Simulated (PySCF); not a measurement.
**Geometry relaxation of BNH6**

BNH6, computed with PBE0/def2-TZVP, RKS, dispersion D4 (PySCF 2.14.0).

The atoms were displaced at random from an optimised geometry. Figures and captions count atoms from 1; the log counts them from 0 in places.

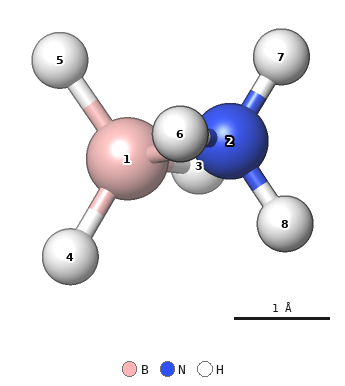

Figure 1. The input geometry (ball-and-stick view, seen at a tilt; atoms are numbered from 1 in the order of the input).

The input (input.py):
```python
from pyscf import gto, dft
from pyscf.geomopt.geometric_solver import kernel as optimise

mol = gto.M(
    atom='mol.xyz',
    verbose=3,
    max_memory=1860,
    basis='def2-tzvp',
)

ks = dft.RKS(mol)
ks.xc = 'pbe0'
ks = ks.density_fit(auxbasis='def2-universal-jkfit')
ks.max_cycle = 100
ks.conv_tol = 1e-09
ks.disp = 'd4'
ks.grids.level = 4
converged, mol_eq = optimise(ks, maxsteps=100)
print('converged:', converged)
print(mol_eq.tostring())

ks.reset(mol_eq)
mol = mol_eq
ks.kernel()
energy = ks.e_tot
print('E = %.10f Eh' % energy)
```

File mol.xyz:
```
8

B     -0.220951     0.282331    -0.769142
N      0.223416    -0.259827     0.746632
H     -0.094025    -0.750140    -1.495114
H     -1.374311     0.668436    -0.617523
H      0.598292     1.189520    -1.060819
H      0.155837     0.490264     1.318675
H      1.221390    -0.574732     0.732164
H     -0.469408    -0.980826     1.052731
```

Command:
```bash
OMP_NUM_THREADS=1 python input.py
```

Output:
```
#|     Arguments passed to driver run_optimizer():      |#
customengine              <pyscf.geomopt.geometric_solver.PySCFEngine object>
maxiter                   100
----------------------------------------------------------
Custom engine selected.
Bonds will be generated from interatomic distances less than 1.20 times sum of covalent radii
24 internal coordinates being used (instead of 24 Cartesians)
Internal coordinate system (atoms numbered from 1):
Distance 1-2
Distance 1-3
Distance 1-4
Distance 1-5
Distance 2-6
Distance 2-7
Distance 2-8
Angle 2-1-3
Angle 2-1-4
Angle 2-1-5
Angle 3-1-4
Angle 3-1-5
Angle 4-1-5
Angle 1-2-6
Angle 1-2-7
Angle 1-2-8
Angle 6-2-7
Angle 6-2-8
Angle 7-2-8
Dihedral 3-1-2-6
Dihedral 3-1-2-7
Dihedral 3-1-2-8
Dihedral 4-1-2-6
Dihedral 4-1-2-7
Dihedral 4-1-2-8
Dihedral 5-1-2-6
Dihedral 5-1-2-7
Dihedral 5-1-2-8
Translation-X 1-8
Translation-Y 1-8
Translation-Z 1-8
Rotation-A 1-8
Rotation-B 1-8
Rotation-C 1-8
<class 'geometric.internal.Distance'> : 7
<class 'geometric.internal.Angle'> : 12
<class 'geometric.internal.Dihedral'> : 9
<class 'geometric.internal.TranslationX'> : 1
<class 'geometric.internal.TranslationY'> : 1
<class 'geometric.internal.TranslationZ'> : 1
<class 'geometric.internal.RotationA'> : 1
<class 'geometric.internal.RotationB'> : 1
<class 'geometric.internal.RotationC'> : 1
> ===== Optimization Info: ====
> Job type: Energy minimization
> Maximum number of optimization cycles: 100
> Initial / maximum trust radius (Angstrom): 0.100 / 0.300
> Convergence Criteria:
> Will converge when all 5 criteria are reached:
>  |Delta-E| < 1.00e-06
>  RMS-Grad  < 3.00e-04
>  Max-Grad  < 4.50e-04
>  RMS-Disp  < 1.20e-03
>  Max-Disp  < 1.80e-03
> === End Optimization Info ===

Geometry optimization cycle 1
Cartesian coordinates (Angstrom)
 Atom        New coordinates             dX        dY        dZ
   B  -0.220951   0.282331  -0.769142    0.000000  0.000000  0.000000
   N   0.223416  -0.259827   0.746632   -0.000000  0.000000  0.000000
   H  -0.094025  -0.750140  -1.495114    0.000000  0.000000  0.000000
   H  -1.374311   0.668436  -0.617523    0.000000  0.000000  0.000000
   H   0.598292   1.189520  -1.060819    0.000000  0.000000  0.000000
   H   0.155837   0.490264   1.318675    0.000000  0.000000  0.000000
   H   1.221390  -0.574732   0.732164    0.000000  0.000000  0.000000
   H  -0.469408  -0.980826   1.052731    0.000000  0.000000  0.000000

WARN: Mole.unit (angstrom) is changed to Bohr

converged SCF energy = -83.1276439552698
--------------- DFRKS_Scanner gradients ---------------
         x                y                z
0 B    -0.0103839924     0.0098375161     0.0094383971
1 N    -0.0072373724     0.0618943521     0.0473854422
2 H     0.0039210197    -0.0180466634    -0.0094809553
3 H    -0.0057458657     0.0018848306     0.0022721175
4 H     0.0111641160     0.0121177910    -0.0050947546
5 H     0.0046136608    -0.0558771353    -0.0476022742
6 H     0.0287563216     0.0005566428    -0.0030777153
7 H    -0.0250890518    -0.0123678429     0.0061591501
----------------------------------------------
cycle 1: E = -83.1276439553  dE = -83.1276  norm(grad) = 0.119411
Step    0 : Gradient = 4.222e-02/7.829e-02 (rms/max) Energy = -83.1276439553
Hessian Eigenvalues: 2.30000e-02 5.00000e-02 5.00000e-02 ... 4.03544e-01 4.04747e-01 5.86557e-01

Geometry optimization cycle 2
Cartesian coordinates (Angstrom)
 Atom        New coordinates             dX        dY        dZ
   B  -0.217183   0.266863  -0.777802    0.003768 -0.015468 -0.008660
   N   0.222491  -0.252468   0.733170   -0.000925  0.007359 -0.013462
   H  -0.108064  -0.705013  -1.498733   -0.014039  0.045127 -0.003619
   H  -1.356387   0.656580  -0.646501    0.017924 -0.011856 -0.028978
   H   0.576967   1.144034  -1.045703   -0.021325 -0.045486  0.015116
   H   0.159399   0.528520   1.373657    0.003562  0.038256  0.054982
   H   1.173432  -0.595087   0.730257   -0.047958 -0.020355 -0.001907
   H  -0.410317  -0.978359   1.039309    0.059091  0.002467 -0.013422
converged SCF energy = -83.1373644315594
--------------- DFRKS_Scanner gradients ---------------
         x                y                z
0 B    -0.0031017290     0.0022563264    -0.0018715787
1 N     0.0037232194    -0.0066042911     0.0087011323
2 H     0.0007488805    -0.0007658711    -0.0011010290
3 H     0.0002051250    -0.0002550230     0.0005466023
4 H     0.0008657984    -0.0002424908    -0.0000590702
5 H    -0.0003859523    -0.0000173263    -0.0026372613
6 H    -0.0014661336     0.0025621287    -0.0012410122
7 H    -0.0005901390     0.0030660415    -0.0023381864
----------------------------------------------
cycle 2: E = -83.1373644316  dE = -0.00972048  norm(grad) = 0.0136951
Step    1 : Displace = 4.712e-02/6.707e-02 (rms/max) Trust = 1.000e-01 (=) Grad = 4.842e-03/1.154e-02 (rms/max) E (change) = -83.1373644316 (-9.720e-03) Quality = 1.021
Hessian Eigenvalues: 2.29997e-02 5.00000e-02 5.00000e-02 ... 4.04086e-01 4.20908e-01 5.87162e-01

Geometry optimization cycle 3
Cartesian coordinates (Angstrom)
 Atom        New coordinates             dX        dY        dZ
   B  -0.215349   0.267759  -0.777952    0.001834  0.000897 -0.000150
   N   0.219053  -0.247009   0.726889   -0.003438  0.005460 -0.006281
   H  -0.109018  -0.704362  -1.491408   -0.000954  0.000650  0.007326
   H  -1.355347   0.658837  -0.655244    0.001040  0.002257 -0.008744
   H   0.573912   1.145929  -1.049060   -0.003054  0.001894 -0.003357
   H   0.160960   0.525256   1.382389    0.001560 -0.003264  0.008732
   H   1.169136  -0.599208   0.729397   -0.004296 -0.004121 -0.000859
   H  -0.402925  -0.982088   1.042679    0.007391 -0.003729  0.003370
converged SCF energy = -83.1375944864292
--------------- DFRKS_Scanner gradients ---------------
         x                y                z
0 B    -0.0012738554     0.0008808975    -0.0020624230
1 N     0.0019381609    -0.0032597207     0.0034557812
2 H     0.0003046073     0.0005809361     0.0002989019
3 H     0.0002236158    -0.0002038536     0.0003110240
4 H     0.0000855073    -0.0004956134     0.0000645970
5 H    -0.0004031891     0.0008721430    -0.0007257537
6 H    -0.0005665299     0.0007196665    -0.0005031765
7 H    -0.0003091304     0.0009050337    -0.0008393569
----------------------------------------------
cycle 3: E = -83.1375944864  dE = -0.000230055  norm(grad) = 0.00617277
Step    2 : Displace = 7.520e-03/9.363e-03 (rms/max) Trust = 1.414e-01 (+) Grad = 2.182e-03/5.131e-03 (rms/max) E (change) = -83.1375944864 (-2.301e-04) Quality = 1.386
Hessian Eigenvalues: 2.29791e-02 4.99999e-02 5.00000e-02 ... 4.04014e-01 4.14640e-01 5.95227e-01

Geometry optimization cycle 4
Cartesian coordinates (Angstrom)
 Atom        New coordinates             dX        dY        dZ
   B  -0.213913   0.267795  -0.776384    0.001436  0.000035  0.001568
   N   0.215959  -0.241992   0.722166   -0.003095  0.005017 -0.004723
   H  -0.110335  -0.707711  -1.488233   -0.001317 -0.003349  0.003174
   H  -1.354879   0.661026  -0.661949    0.000469  0.002189 -0.006705
   H   0.572667   1.148403  -1.050234   -0.001246  0.002474 -0.001174
   H   0.163255   0.520481   1.390515    0.002296 -0.004775  0.008126
   H   1.165692  -0.599572   0.727691   -0.003444 -0.000365 -0.001706
   H  -0.397901  -0.983239   1.044179    0.005024 -0.001151  0.001500
converged SCF energy = -83.1376546453546
--------------- DFRKS_Scanner gradients ---------------
         x                y                z
0 B    -0.0001241859     0.0001816215    -0.0004970650
1 N     0.0001700972    -0.0002213942    -0.0001954436
2 H     0.0000350004     0.0000333461     0.0000407334
3 H     0.0000158000    -0.0000358476     0.0001215454
4 H    -0.0000125321    -0.0000460259     0.0000937093
5 H    -0.0001235294     0.0003694031     0.0002161362
6 H    -0.0000836603    -0.0002188079     0.0001082778
7 H     0.0001223078    -0.0000628298     0.0001116890
----------------------------------------------
cycle 4: E = -83.1376546454  dE = -6.01589e-05  norm(grad) = 0.000859886
Step    3 : Displace = 5.931e-03/9.614e-03 (rms/max) Trust = 2.000e-01 (+) Grad = 3.040e-04/5.436e-04 (rms/max) E (change) = -83.1376546454 (-6.016e-05) Quality = 1.037
Hessian Eigenvalues: 2.29155e-02 4.99997e-02 5.00000e-02 ... 4.04029e-01 4.15630e-01 5.93913e-01

Geometry optimization cycle 5
Cartesian coordinates (Angstrom)
 Atom        New coordinates             dX        dY        dZ
   B  -0.213767   0.267689  -0.775471    0.000146 -0.000105  0.000914
   N   0.215718  -0.241709   0.722195   -0.000241  0.000284  0.000030
   H  -0.110468  -0.708112  -1.487099   -0.000132 -0.000401  0.001134
   H  -1.354810   0.661387  -0.662901    0.000069  0.000361 -0.000952
   H   0.572675   1.148254  -1.050497    0.000008 -0.000149 -0.000262
   H   0.163664   0.519536   1.391469    0.000409 -0.000945  0.000954
   H   1.165807  -0.598505   0.726666    0.000116  0.001068 -0.001025
   H  -0.398211  -0.983302   1.043425   -0.000310 -0.000063 -0.000754
converged SCF energy = -83.1376564280493
--------------- DFRKS_Scanner gradients ---------------
         x                y                z
0 B    -0.0000339105     0.0000291383    -0.0001744832
1 N     0.0000468569     0.0000077335    -0.0001589407
2 H     0.0000107545     0.0000267836     0.0000276579
3 H    -0.0000007365    -0.0000121949     0.0000386581
4 H    -0.0000128492     0.0000077306     0.0000439172
5 H    -0.0000252410     0.0000890904     0.0000567199
6 H     0.0000064300    -0.0000995688     0.0000772920
7 H     0.0000080034    -0.0000492462     0.0000887636
----------------------------------------------
cycle 5: E = -83.137656428  dE = -1.78269e-06  norm(grad) = 0.000321629
Step    4 : Displace = 1.027e-03/1.480e-03 (rms/max) Trust = 2.828e-01 (+) Grad = 1.137e-04/1.801e-04 (rms/max) E (change) = -83.1376564280 (-1.783e-06) Quality = 1.364
Hessian Eigenvalues: 2.14509e-02 4.99964e-02 5.00000e-02 ... 4.04029e-01 4.15472e-01 5.90415e-01

Geometry optimization cycle 6
Cartesian coordinates (Angstrom)
 Atom        New coordinates             dX        dY        dZ
   B  -0.213681   0.267658  -0.774837    0.000086 -0.000032  0.000634
   N   0.215574  -0.241532   0.722419   -0.000143  0.000177  0.000224
   H  -0.110627  -0.708442  -1.486312   -0.000160 -0.000330  0.000787
   H  -1.354701   0.661748  -0.663337    0.000109  0.000361 -0.000436
   H   0.572882   1.147904  -1.050768    0.000207 -0.000350 -0.000272
   H   0.163638   0.519019   1.392236   -0.000026 -0.000517  0.000766
   H   1.165899  -0.597552   0.725777    0.000091  0.000953 -0.000889
   H  -0.398277  -0.983489   1.042670   -0.000066 -0.000187 -0.000755
converged SCF energy = -83.1376568499702
--------------- DFRKS_Scanner gradients ---------------
         x                y                z
0 B     0.0000150255    -0.0000249901     0.0000248133
1 N    -0.0000055332     0.0000140135    -0.0000301112
2 H     0.0000049435     0.0000046513    -0.0000049257
3 H    -0.0000052461    -0.0000045529    -0.0000041944
4 H    -0.0000135323     0.0000217507     0.0000069285
5 H     0.0000198861    -0.0000246873    -0.0000246426
6 H     0.0000039224    -0.0000043893     0.0000148498
7 H    -0.0000201501     0.0000176711     0.0000168661
----------------------------------------------
cycle 6: E = -83.13765685  dE = -4.21921e-07  norm(grad) = 7.94364e-05
```

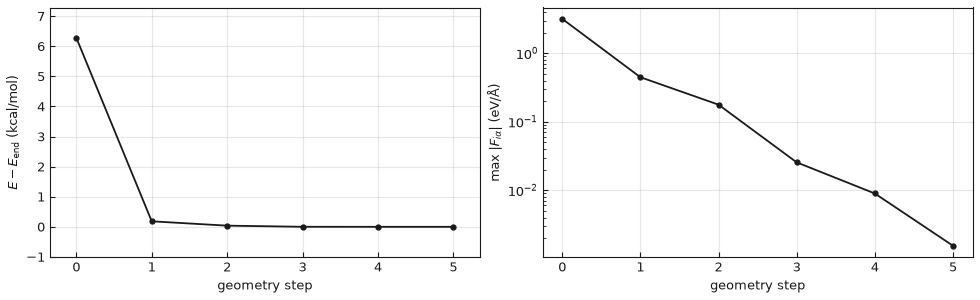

Figure 2. Progress of the relaxation, step by step (steps are counted from 0).

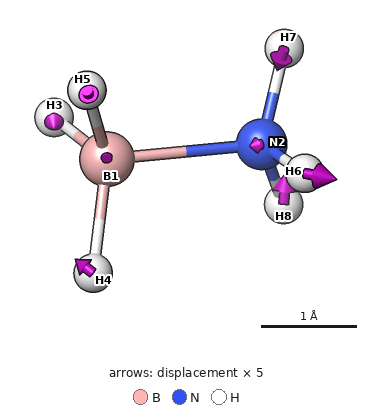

Figure 3. The starting structure with the displacements as pink arrows, magnified 5 times (ball-and-stick view, seen at a tilt). The two geometries are laid on each other by the best rigid fit. The energy falls by 6.28 kcal/mol in 5 geometry steps. The largest force component goes from 3.2 to 0.0015 eV/Å. The largest move after the best rigid fit is that of H6, 0.079 Å. By element the largest moves are H 0.079 Å, N 0.031 Å, B 0.017 Å. Distances before and after: N2–H6 0.946 → 1.015 Å, B1–H3 1.269 → 1.212 Å, B1–H5 1.257 → 1.212 Å, N2–H7 1.047 → 1.015 Å. Among the angles that change: H7–N2–H8 115.4° → 108.0°, B1–N2–H6 105.8° → 110.9°, B1–N2–H8 108.3° → 110.9°. (Atoms are counted from 1 in the order of the input.)

```
Step    5 : Displace = 7.910e-04/1.298e-03 (rms/max) Trust = 3.000e-01 (+) Grad = 2.809e-05/4.015e-05 (rms/max) E (change) = -83.1376568500 (-4.219e-07) Quality = 1.100
Hessian Eigenvalues: 2.14509e-02 4.99964e-02 5.00000e-02 ... 4.04029e-01 4.15472e-01 5.90415e-01
Converged! =D

converged: True
B          -0.21368139        0.26765755       -0.77483655
N           0.21557448       -0.24153191        0.72241916
H          -0.11062712       -0.70844207       -1.48631222
H          -1.35470083        0.66174767       -0.66333704
H           0.57288203        1.14790439       -1.05076843
H           0.16363810        0.51901942        1.39223561
H           1.16589864       -0.59755155        0.72577687
H          -0.39827683       -0.98348937        1.04267023
converged SCF energy = -83.1376568500207
E = -83.1376568500 Eh
```

Trajectory as extended XYZ (Å, eV, eV/Å), 6 frames, from step=0 to step=5:
```
8
Properties=species:S:1:pos:R:3:forces:R:3 step=0 energy=-2262.01843
B    -0.2210    0.2823   -0.7691    0.5340  -0.5059  -0.4853
N     0.2234   -0.2598    0.7466    0.3722  -3.1827  -2.4367
H    -0.0940   -0.7501   -1.4951   -0.2016   0.9280   0.4875
H    -1.3743    0.6684   -0.6175    0.2955  -0.0969  -0.1168
H     0.5983    1.1895   -1.0608   -0.5741  -0.6231   0.2620
H     0.1558    0.4903    1.3187   -0.2372   2.8733   2.4478
H     1.2214   -0.5747    0.7322   -1.4787  -0.0286   0.1583
H    -0.4694   -0.9808    1.0527    1.2901   0.6360  -0.3167
8
Properties=species:S:1:pos:R:3:forces:R:3 step=1 energy=-2262.28294
B    -0.2172    0.2669   -0.7778    0.1595  -0.1160   0.0962
N     0.2225   -0.2525    0.7332   -0.1915   0.3396  -0.4474
H    -0.1081   -0.7050   -1.4987   -0.0385   0.0394   0.0566
H    -1.3564    0.6566   -0.6465   -0.0105   0.0131  -0.0281
H     0.5770    1.1440   -1.0457   -0.0445   0.0125   0.0030
H     0.1594    0.5285    1.3737    0.0198   0.0009   0.1356
H     1.1734   -0.5951    0.7303    0.0754  -0.1318   0.0638
H    -0.4103   -0.9784    1.0393    0.0303  -0.1577   0.1202
8
Properties=species:S:1:pos:R:3:forces:R:3 step=2 energy=-2262.28920
B    -0.2153    0.2678   -0.7780    0.0655  -0.0453   0.1061
N     0.2191   -0.2470    0.7269   -0.0997   0.1676  -0.1777
H    -0.1090   -0.7044   -1.4914   -0.0157  -0.0299  -0.0154
H    -1.3553    0.6588   -0.6552   -0.0115   0.0105  -0.0160
H     0.5739    1.1459   -1.0491   -0.0044   0.0255  -0.0033
H     0.1610    0.5253    1.3824    0.0207  -0.0448   0.0373
H     1.1691   -0.5992    0.7294    0.0291  -0.0370   0.0259
H    -0.4029   -0.9821    1.0427    0.0159  -0.0465   0.0432
8
Properties=species:S:1:pos:R:3:forces:R:3 step=3 energy=-2262.29083
B    -0.2139    0.2678   -0.7764    0.0064  -0.0093   0.0256
N     0.2160   -0.2420    0.7222   -0.0087   0.0114   0.0100
H    -0.1103   -0.7077   -1.4882   -0.0018  -0.0017  -0.0021
H    -1.3549    0.6610   -0.6619   -0.0008   0.0018  -0.0063
H     0.5727    1.1484   -1.0502    0.0006   0.0024  -0.0048
H     0.1633    0.5205    1.3905    0.0064  -0.0190  -0.0111
H     1.1657   -0.5996    0.7277    0.0043   0.0113  -0.0056
H    -0.3979   -0.9832    1.0442   -0.0063   0.0032  -0.0057
8
Properties=species:S:1:pos:R:3:forces:R:3 step=4 energy=-2262.29088
B    -0.2138    0.2677   -0.7755    0.0017  -0.0015   0.0090
N     0.2157   -0.2417    0.7222   -0.0024  -0.0004   0.0082
H    -0.1105   -0.7081   -1.4871   -0.0006  -0.0014  -0.0014
H    -1.3548    0.6614   -0.6629    0.0000   0.0006  -0.0020
H     0.5727    1.1483   -1.0505    0.0007  -0.0004  -0.0023
H     0.1637    0.5195    1.3915    0.0013  -0.0046  -0.0029
H     1.1658   -0.5985    0.7267   -0.0003   0.0051  -0.0040
H    -0.3982   -0.9833    1.0434   -0.0004   0.0025  -0.0046
8
Properties=species:S:1:pos:R:3:forces:R:3 step=5 energy=-2262.29089
B    -0.2137    0.2677   -0.7748   -0.0008   0.0013  -0.0013
N     0.2156   -0.2415    0.7224    0.0003  -0.0007   0.0015
H    -0.1106   -0.7084   -1.4863   -0.0003  -0.0002   0.0003
H    -1.3547    0.6617   -0.6633    0.0003   0.0002   0.0002
H     0.5729    1.1479   -1.0508    0.0007  -0.0011  -0.0004
H     0.1636    0.5190    1.3922   -0.0010   0.0013   0.0013
H     1.1659   -0.5976    0.7258   -0.0002   0.0002  -0.0008
H    -0.3983   -0.9835    1.0427    0.0010  -0.0009  -0.0009
```

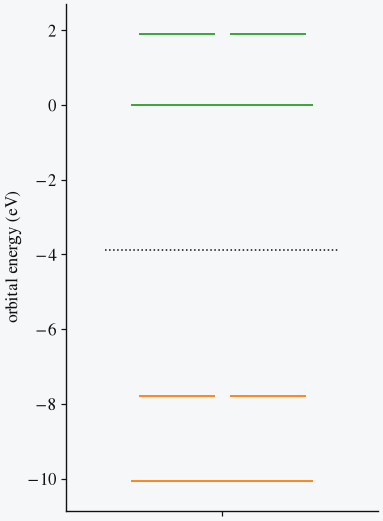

Figure 4. Orbital energies near the frontier; the dotted line parts filled from empty levels, and levels within 0.02 eV of each other stand side by side. Highest filled −7.78 eV, lowest empty −0.01 eV, 7.77 eV apart.

Results in brief:

| quantity | value |
| --- | --- |
| outcome | converged |
| total energy | −83.137657 hartree |
| dispersion energy | −0.002161 hartree |
| basis functions | 98 |
| HOMO | −7.78 eV |
| LUMO | −0.01 eV |
| dipole moment | 5.45 D |
| hardware | 1 thread of Arm Neoverse V1, 24 GiB of memory available, shared host |
| wall time | 65 s |
| peak memory | 0.93 GiB |
